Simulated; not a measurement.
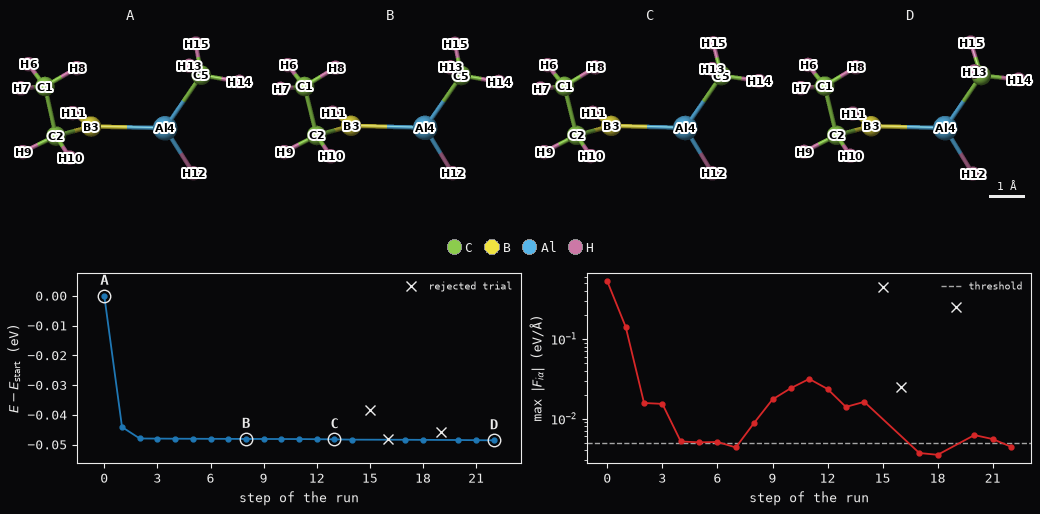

Frames of a relaxation of C3H10AlB, marked on the history of the run. Style: ball-and-stick. Shown at a tilt.

The start comes from PBE-D4/def2-SVP.

All numbers below come from RKS PBE0-D4/def2-TZVP.

Input
```yaml
crystal:
  periodic: [false, false, false]
  atoms:
    - {symbol: C, position_ang: [0.425235, 0.775187, 1.931445]}
    - {symbol: C, position_ang: [1.445016, -0.103073, 1.153923]}
    - {symbol: B, position_ang: [0.528954, -1.098347, 0.345694]}
    - {symbol: Al, position_ang: [-0.134666, -0.860647, -1.665991]}
    - {symbol: C, position_ang: [-1.667447, 0.307633, -2.124177]}
    - {symbol: H, position_ang: [-0.192351, 0.172356, 2.628334]}
    - {symbol: H, position_ang: [0.948729, 1.547209, 2.532483]}
    - {symbol: H, position_ang: [-0.271283, 1.310942, 1.252203]}
    - {symbol: H, position_ang: [2.096530, -0.620907, 1.890455]}
    - {symbol: H, position_ang: [2.089546, 0.555972, 0.535876]}
    - {symbol: H, position_ang: [0.081065, -2.033052, 1.006283]}
    - {symbol: H, position_ang: [0.599199, -1.657093, -2.866830]}
    - {symbol: H, position_ang: [-1.511604, 1.339082, -1.739376]}
    - {symbol: H, position_ang: [-1.861587, 0.375008, -3.213819]}
    - {symbol: H, position_ang: [-2.597036, -0.061070, -1.637103]}
basis:
  gaussian: {orbitals: def2-TZVP}
hamiltonian: {xc: pbe0, dispersion: d4}
relax: {f_tol: 0.005, max_steps: 150}
```

Launched with:
```bash
dft run in.yaml --threads 4 --pin off --events-out ev --progress --plain --max-ram 10444MiB
```

### What happens along the run?

After 19 accepted moves (22 points after the start) the energy has fallen by 0.049 eV. The largest force component goes from 0.53 to 0.0044 eV/Å. The line search rejected the trial steps at points 15, 16, 19 of the run, counted from 0. The forces were under the threshold at step 7 (counted from 0), but the run went on from there. H13 moves most after the best rigid fit: 0.22 Å. Largest moves by element: H 0.22 Å, C 0.03 Å, Al 0.01 Å, B 0.01 Å. Among the contacts that change: B3–H11 1.229 → 1.208 Å, Al4–C5 1.981 → 1.964 Å, C1–H6 1.109 → 1.093 Å, Al4–H12 1.617 → 1.601 Å. From step 0 to 8: H13 moves most (0.06 Å), energy −0.048 eV. From step 8 to 13: H13 moves most (0.07 Å), energy 0.000 eV. From step 13 to 22: H15 moves most (0.11 Å), energy 0.000 eV.

Time and hardware: the PBE0-D4/def2-TZVP relaxation behind this (15 atoms in its input) took 93 s of wall time on 4 threads of Arm Neoverse V1. The host was shared, so the time is rough. The program was a development build.
